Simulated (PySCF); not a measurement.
C₆H₇P

Input file:

```
{"job": {"kind": "nmr", "xc": "PBE0", "basis": "pcSseg-1"}, "charge": 0, "multiplicity": 1}
C     -2.290146    -0.380932     0.152927
C     -0.791241    -0.360887    -0.007798
C     -0.208735     0.859186    -0.269260
C      1.096807     1.203322    -0.184365
C      2.069752     0.219444     0.172560
C      1.752407    -1.147608     0.166381
P      0.145151    -1.748846     0.118614
H     -2.817008     0.163745    -0.632788
H     -2.610197     0.204798     1.107787
H     -2.859437    -1.292848     0.245081
H     -0.816267     1.763321    -0.314148
H      1.443049     2.241786    -0.224427
H      3.093158     0.607899     0.474825
H      2.609812    -1.865528     0.468929
```

Run with:

```sh
OMP_NUM_THREADS=1 python probes_run.py task.json out
```

Geometry: GFN2-xTB, normal-mode sample at 300 K.

The calculation used PBE0/pcSseg-1, SCF density, gas phase, non-relativistic (PySCF 2.14.0).

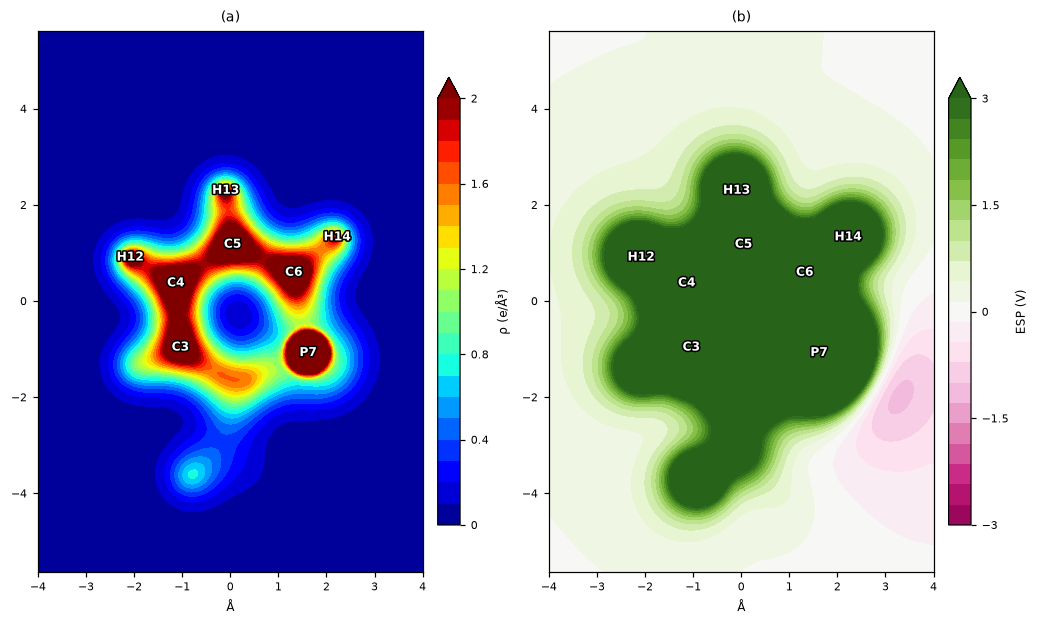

Figure 1. (a) total electron density; (b) molecular electrostatic potential on the plane of atoms C5, C4 and H12.

Interpret the plot.

- The section cuts through C, P and H sites.
- C–C (1.35 Å): the density is about 2.2 e/Å³ at the midpoint.
- C–H (1.10 Å): the density is about 2 e/Å³ at the midpoint.
- C–C (1.40 Å): ρ is about 2 e/Å³ halfway.
- In this plane, outside the dense part of the molecule, the potential is most negative (−1.1 V) near P7.

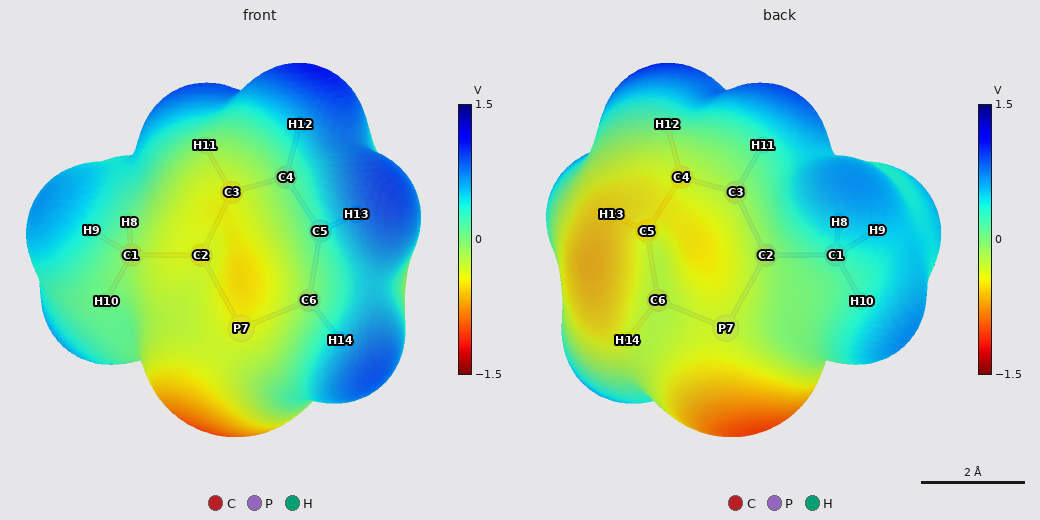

Figure 2. The electrostatic potential painted on the density surface at 0.002 e/bohr³, seen from the front and from behind; red is negative and blue positive.

Which sites attract a positive test charge, and which a negative one?

A positive charge is drawn to the negative regions and a negative charge to the positive ones. The most negative region (about −1.0 V) lies over P7, the most positive (about +1.1 V) over H12.

How polar is the molecule by this calculation?

Its dipole moment is 1.90 D.

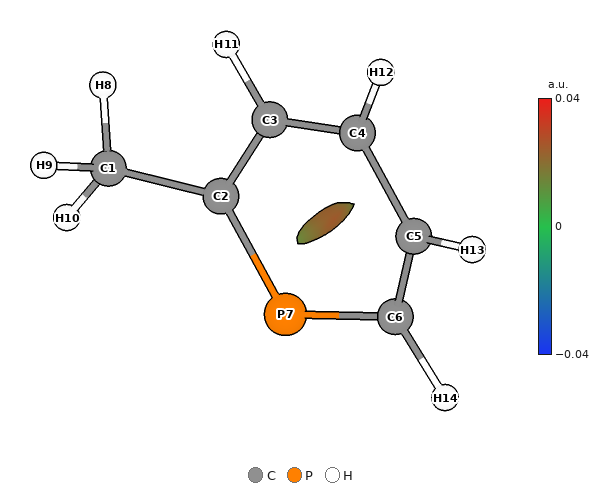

Figure 3. Non-covalent interaction (NCI) plot: the surface where the reduced density gradient is 0.5, for densities under 0.05 a.u., coloured by sign(λ₂)ρ; seen at a tilt.

What holds or crowds the atoms apart from the covalent bonds?

Inside the ring or cage of C2, C3, C4, C5, C6 and P7: steric crowding (red).

The PBE0/pcSseg-1 NMR shielding run behind this (14 atoms in its input) took 18 s of wall time on one thread of Arm Neoverse V2, with a peak memory of 0.82 GiB. The host was shared with other jobs, which can slow a run.
